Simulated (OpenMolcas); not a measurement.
# C2HClO (SMILES ClC1=CO1): an attempt with OpenMolcas

Aim: the excited states of C2HClO.

Program for the calculation: OpenMolcas 26.06.

### 1 The system as given

The species is C2HClO (5 atoms), meant as a singlet with charge 0. SMILES: `ClC1=CO1`. Geometry: relaxed at GFN2-xTB.

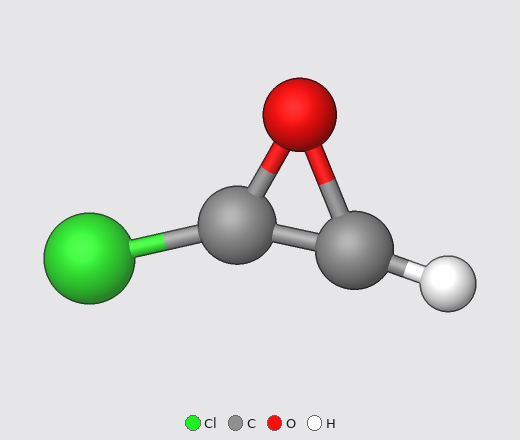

Viewed from a chosen angle; chlorine green, carbon grey, oxygen red, hydrogen white.

### 2 The run

step12.input

```
&GATEWAY
Coord
5
angstrom
Cl      -1.997820      -0.013790       0.806210
C       -0.512820      -0.007400       0.101590
C        0.767810       0.018610       0.087010
O       -0.067960      -0.019690      -1.217500
H        1.810790       0.022280       0.222700
Basis=ANO-XS-VDZP
Group=NoSym
&SEWARD
Relativistic=R02E00
&RASSCF
FileOrb=$CurrDir/step2.RasOrb
Spin=1
Nactel=6 0 0
Inactive=16
Ras2=4
CIRoot=5 5 1
OrbListing=Nothing
&CASPT2
Multistate=all
```

The run is started by

```
$ export MOLCAS_MEM=2
$ pymolcas step12.input > step12.log
```

What it wrote:

```text
--- Start Module: gateway ---

                                              &GATEWAY

                       available to each process: 2.0 MB of memory, 1 thread

---------------------------------------------------------------------------------------------
  Nr.	 Label		Type		Offset		Length	   Atime	  Address
---------------------------------------------------------------------------------------------
  1	FILETABL    	CHAR	-29973389070936	       26929           5	[0x555557d1c0b0]
  2	DBSC        	CHAR	    -438129400	     1456001          58	[0x7097f6e9c010]
---------------------------------------------------------------------------------------------
Maximal available memory for Molcas = 517070
 ?mma_allo_?D: error: out-of-memory
 label: Shells
  available (kB):          517
  required  (kB):          792

--- Stop Module: gateway /rc=-6 ---

.########################.
.# Non-zero return code #.
.########################.

    Timing: Wall=0.03 User=0.02 System=0.01
```

Wall time 0.18 s (1 thread of Intel Xeon 6975P-C (Granite Rapids), shared host).

### 3 What went wrong

The program stopped with an error.

The log says `?mma_allo_?D: error: out-of-memory`. The cause is that too little memory is allowed.
